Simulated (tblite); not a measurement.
**Frequency calculation, with input and output: GaCl₃**

- system: GaCl₃
- method: GFN2-xTB, R-SCC (tblite 0.8.0)

The geometry was optimised with GFN2-xTB.

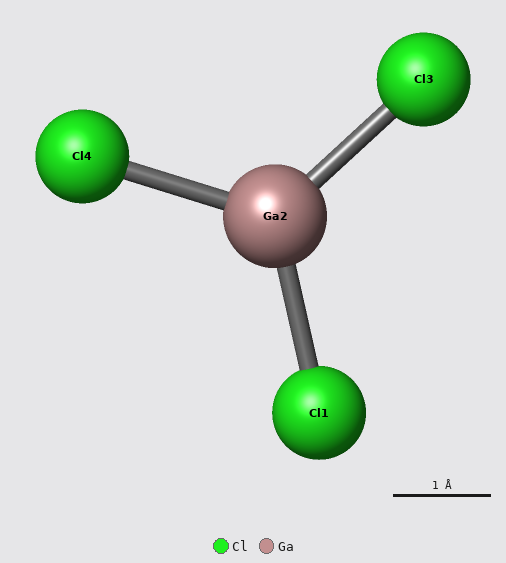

**Figure 1.** The structure (ball-and-stick view, seen at a tilt; atoms are numbered from 1 in the order of the input). Sticks mark near contacts.

The input (calc.py):
```python
# GFN2-xTB harmonic vibrations
import json
import numpy as np
from tblite.interface import Calculator
from tblite.interface import symbols_to_numbers
from ase.data import atomic_masses

symbols = list(map(str, np.loadtxt("input.xyz", skiprows=2, usecols=0, dtype=str, ndmin=1)))
numbers = np.array(symbols_to_numbers(symbols))
positions = np.loadtxt("input.xyz", skiprows=2, usecols=(1, 2, 3), ndmin=2) / 0.52917721

calc = Calculator("GFN2-xTB", numbers, positions, charge=0, uhf=0)
calc.set("verbosity", 0)
calc.set("accuracy", 0.01)
wfn = calc.singlepoint()
h = 0.005  # bohr
n = positions.size
H, D = np.zeros((n, n)), np.zeros((n, 3))
for a in range(n):
    g, d = [], []
    for sign in (1, -1):
        x = positions.ravel().copy()
        x[a] += sign * h
        calc.update(x.reshape(-1, 3))
        y = calc.singlepoint()
        g.append(y.get('gradient').ravel())
        d.append(y.get('dipole'))
    H[a], D[a] = (g[0] - g[1]) / (2 * h), (d[0] - d[1]) / (2 * h)
mass = np.repeat(atomic_masses[numbers], 3)
H = (H + H.T) / 2 / np.sqrt(np.outer(mass, mass))
# project out translations and rotations
com = positions - atomic_masses[numbers] @ positions / atomic_masses[numbers].sum()
T = [np.tile(v, len(numbers)) for v in np.eye(3)] + [np.cross(com, v).ravel() for v in np.eye(3)]
U, sv, _ = np.linalg.svd((np.array(T) * np.sqrt(mass)).T)
Q = U[:, (sv > 1e-3 * sv.max()).sum():]
w, V = np.linalg.eigh(Q.T @ H @ Q)
freq = np.sign(w) * np.sqrt(np.abs(w)) * 5140.487
inten = (((Q @ V).T / np.sqrt(mass)) @ D) ** 2
inten = inten.sum(axis=1) * 974.88
print(f"E = {wfn.get('energy'):.8f} Eh, max gradient {np.abs(wfn.get('gradient')).max():.2e} Eh/bohr")
print("mode   frequency/cm^-1   IR/(km/mol)")
for i, (v, s) in enumerate(zip(freq, inten), 1):
    print(f"{i:4d} {v:14.2f} {s:14.3f}")
zpe = freq[freq > 0].sum() / 2 / 219474.63
print(f"imaginary modes: {(freq < -10).sum()}, zero-point energy {zpe:.6f} Eh = {zpe * 2625.4996:.4f} kJ/mol")
out = {k: np.asarray(wfn.get(k)).tolist() for k in ("energy", "gradient", "charges", "dipole", "orbital-energies", "orbital-occupations")}
out.update(symbols=symbols, positions=(positions * 0.529177210903).tolist(), frequencies=freq.tolist(), intensities=inten.tolist(), zpe=zpe)
json.dump(out, open("results.json", "w"))
```

File input.xyz:
```
4

Cl     0.857578     0.367275     1.867274
Ga     0.013824    -0.015089    -0.005093
Cl    -0.089199    -1.973842    -0.723847
Cl    -0.726703     1.561256    -1.158634
```

Machine: 1 thread of Intel Xeon @ 2.70GHz, 189 GiB of memory available, shared host.

Command:
```bash
python calc.py
```

The program's output:
```
E = -15.04073556 Eh, max gradient 8.67e-06 Eh/bohr
mode   frequency/cm^-1   IR/(km/mol)
   1         104.33          8.985
   2         104.34          8.984
   3         124.48          2.592
   4         317.36          0.000
   5         396.85         44.288
   6         396.86         44.291
imaginary modes: 0, zero-point energy 0.003290 Eh = 8.6384 kJ/mol
```

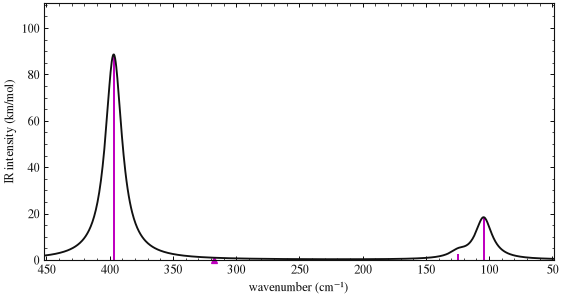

**Figure 2.** Harmonic infrared spectrum, unscaled: sticks (degenerate modes added up, dark ones marked on the axis) with a Lorentzian envelope of 16 cm⁻¹ full width, scaled to the tallest stick. 6 modes from 104 to 397 cm⁻¹, none imaginary. The strongest line is at 397 cm⁻¹ (89 km/mol). All modes, in cm⁻¹ (km/mol): 104 (9.0), 104 (9.0), 124 (2.6), 317 (0.0), 397 (44), 397 (44).

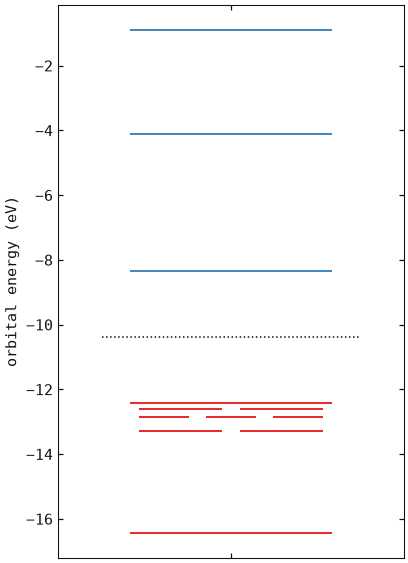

**Figure 3.** Orbital energies near the frontier; the dotted line parts filled from empty levels, and levels within 0.02 eV of each other stand side by side. Highest filled −12.42 eV, lowest empty −8.36 eV, 4.06 eV apart.

Key numbers:

- outcome: converged
- total energy: −15.040736 hartree
- basis functions: 36
- largest force: 0.000 eV/Å
- HOMO: −12.42 eV
- LUMO: −8.36 eV
- zero-point energy: 0.003290 hartree
- dipole moment: 0.00 D
- wavenumbers, lowest and highest: 104 and 397 cm⁻¹
- peak memory: 0.067 GiB

The tblite run behind this (4 atoms in its input) took 0.39 s of wall time on one thread of Intel Xeon at 2.7 GHz. The machine was shared with other jobs, which can slow a run.
